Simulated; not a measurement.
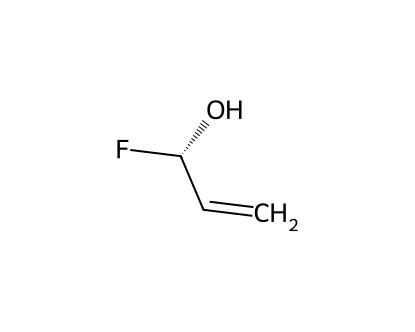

Figure made from data computed with an electronic-structure code.

2D structure.

Transcribe the drawing into SMILES.

Answer. C=C[C@@H](O)F

Give the formula, hydrogens included.

Answer. C3H5FO.

An optimisation with PBE-D4/def2-SVP gave a structure of which point group?

Answer. C1.

The run behind this (10 atoms in its input) took 13 s on 4 threads of Arm Neoverse V2. The host was shared, and the program was a development build.
